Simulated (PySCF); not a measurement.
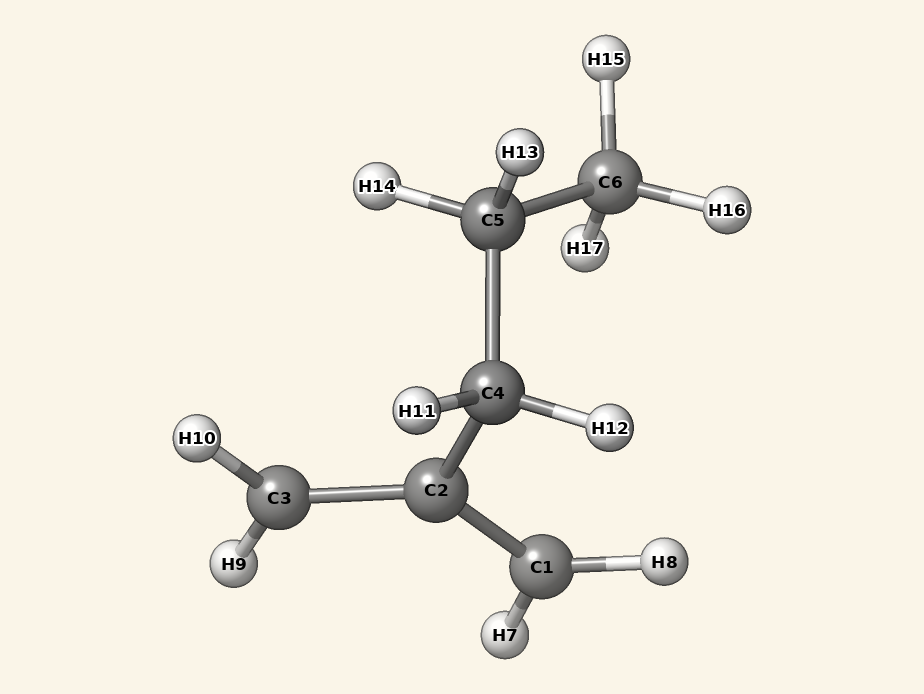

State: neutral, doublet. The geometry was computed by an optimisation with GFN2-xTB. No frequency run is at hand to confirm it as a minimum. Method: UKS B3LYP, pcH-1 on C H, non-relativistic (PySCF 2.14.0).

Give the isotropic hyperfine couplings (Fermi-contact term alone) of C1, C2, C3, C4, C5, C6, H7, H8, H9, H10, H11, H12, H13, H14, H15, H16, H17.

| atom | isotope | a_iso (MHz) |
| --- | --- | --- |
| C1 | 13C | 54.3 |
| C2 | 13C | −48.3 |
| C3 | 13C | 56.1 |
| C4 | 13C | 5.1 |
| C5 | 13C | −10.4 |
| C6 | 13C | 3.8 |
| H7 | 1H | −39.2 |
| H8 | 1H | −41.5 |
| H9 | 1H | −40.8 |
| H10 | 1H | −42.8 |
| H11 | 1H | −9.7 |
| H12 | 1H | −3.3 |
| H13 | 1H | 0.3 |
| H14 | 1H | 3.2 |
| H15 | 1H | 1.5 |
| H16 | 1H | −0.3 |
| H17 | 1H | 1.6 |

Cost: the PySCF run behind this (17 atoms in its input) took 44 s (wall time) on one thread of Intel Xeon at 2.6 GHz, with a peak memory of 0.96 GiB. The host was shared with other jobs, which can slow a run.
